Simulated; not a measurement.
## Electronic structure of Cl2F3H5OSi2 in real space

Input file:

```
crystal:
  periodic: [false, false, false]
  atoms:
    - {symbol: Si, position_ang: [-0.755781, 0.771685, 0.934040]}
    - {symbol: O, position_ang: [0.161981, -0.116333, -0.200388]}
    - {symbol: Si, position_ang: [-0.241610, -0.188637, -1.874393]}
    - {symbol: F, position_ang: [-1.785792, 1.239312, -0.225631]}
    - {symbol: F, position_ang: [-0.252761, 2.206416, 1.347601]}
    - {symbol: Cl, position_ang: [-2.054546, -0.247624, 2.099642]}
    - {symbol: H, position_ang: [1.743208, -0.862209, 1.558706]}
    - {symbol: Cl, position_ang: [1.053645, 0.081999, 2.559791]}
    - {symbol: H, position_ang: [1.068782, -0.783647, 0.107005]}
    - {symbol: F, position_ang: [1.952991, -1.387626, 0.562533]}
    - {symbol: H, position_ang: [-0.158050, 1.166479, -2.446055]}
    - {symbol: H, position_ang: [0.832987, -1.061991, -2.394935]}
    - {symbol: H, position_ang: [-1.564955, -0.817824, -2.027916]}
basis:
  gaussian: {orbitals: def2-TZVPP}
hamiltonian: {xc: pbe0, dispersion: d4}
output: {orbitals: {seedname: orbitals}}
```

Run with:

```sh
dft run in.yaml --threads 4 --pin off --events-out ev --progress --plain --max-ram 46080MiB --backend cuda --devices 0, --max-vram 37GiB
```

A transition-state structure; geometry: PBE0-D4/def2-TZVP.

The calculation used RKS PBE0-D4/def2-TZVPP.

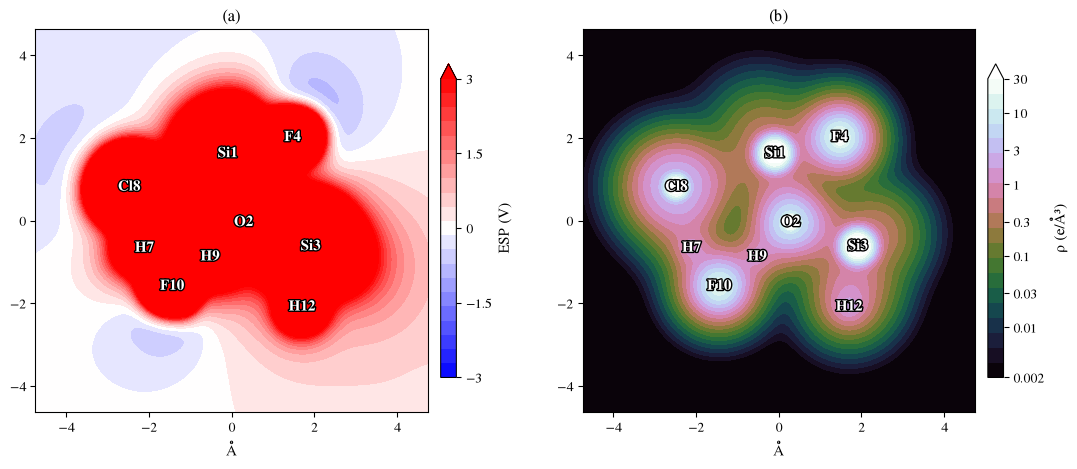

Figure 1. (a) electrostatic potential; (b) electron density on the plane of atoms O2, Si1 and F4.

Describe what can be read from this map.

Answer. Atoms in the plane: Si, O, F, H and Cl. F10···H7 (1.15 Å): the density falls to about 1.2 e/Å³ on the way. Si–O (1.71 Å): ρ is about 1 e/Å³ halfway. O–H (1.17 Å): ρ at the midpoint is about 2.5 e/Å³. Si–F (1.62 Å): the density is about 1.1 e/Å³ at the midpoint. Si–H (1.48 Å): the density is about 0.84 e/Å³ at the midpoint. In this plane, outside the dense part of the molecule, the potential is most negative (−0.8 V) near F4.

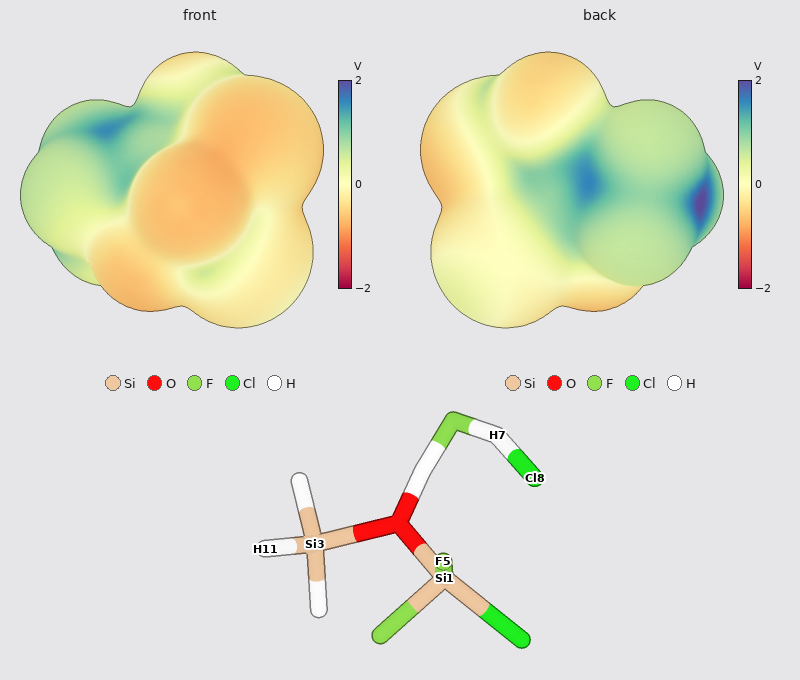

Figure 2. The electrostatic potential painted on the density surface at 0.001 e/bohr³, seen from the front and from behind; red is negative and blue positive. The bare structure is drawn below in the same view.

Which sites attract a positive test charge, and which a negative one?

Answer. A positive charge is drawn to the negative regions and a negative charge to the positive ones. The most negative region (about −0.8 V) lies over F5 and Cl8, the most positive (about +1.9 V) over Si3. Cl6 shows a σ-hole: about +0.3 V at the tip opposite its bond, against about −0.2 V on its flanks.

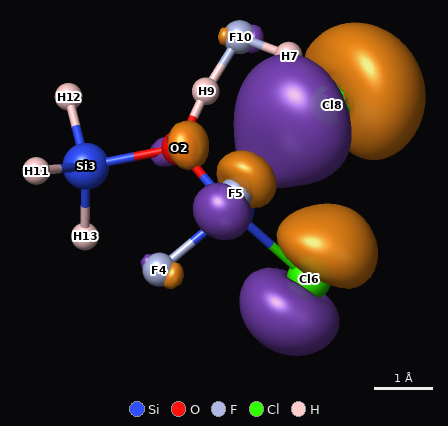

Figure 3. The HOMO−1 at ±0.1 Å⁻³ᐟ² (orange and purple are the two phases), seen at a tilt.

Where does this orbital lie, and at what energy?

Answer. It lies mainly on Cl8 (about 65 %) and Cl6 (about 20 %). Its energy is −9.43 eV.

The PBE0-D4/def2-TZVPP run behind this (13 atoms in its input) took 2.5 s of wall time on one NVIDIA H100 GPU, with 4 threads of AMD EPYC 7R13. The host and GPU were shared, and the program was a development build.
